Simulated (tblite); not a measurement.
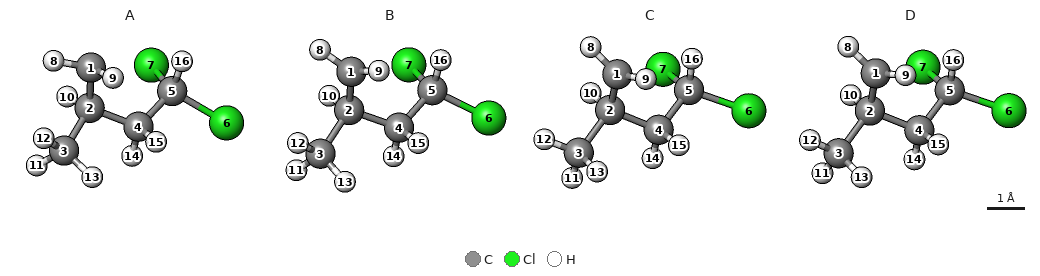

4 geometries from one relaxation of C5H9Cl2 (multiplicity 2), in shuffled order. The picture is a ball-and-stick view, seen at a tilt.

Method: GFN2-xTB geometry optimisation, gas phase in tblite. 

Order the frames from highest to lowest energy.

Answer. A, B, D, C. They are steps 0, 14, 35, 70, at +0.708 eV, +0.137 eV, +0.043 eV relative to the last. Over 70 geometry steps the energy falls by 0.708 eV. The atom that moves furthest after the best rigid fit is H12 (0.79 Å). Largest moves by element: H 0.79 Å, Cl 0.34 Å, C 0.32 Å. Near-neighbour distances that change, for instance: C1–H8 1.115 → 1.072 Å, C2–C4 1.499 → 1.537 Å, C5–H16 1.127 → 1.093 Å, C4–C5 1.485 → 1.516 Å. Among the angles between lasting bonds that change: H8–C1–H9 106.6° → 118.3°, C2–C1–H8 109.3° → 120.4°, C2–C1–H9 110.5° → 120.3°. Groups turn about C2–C3 by about 40°. The run took 0.46 s on 1 thread of Arm Neoverse V2 (shared host).
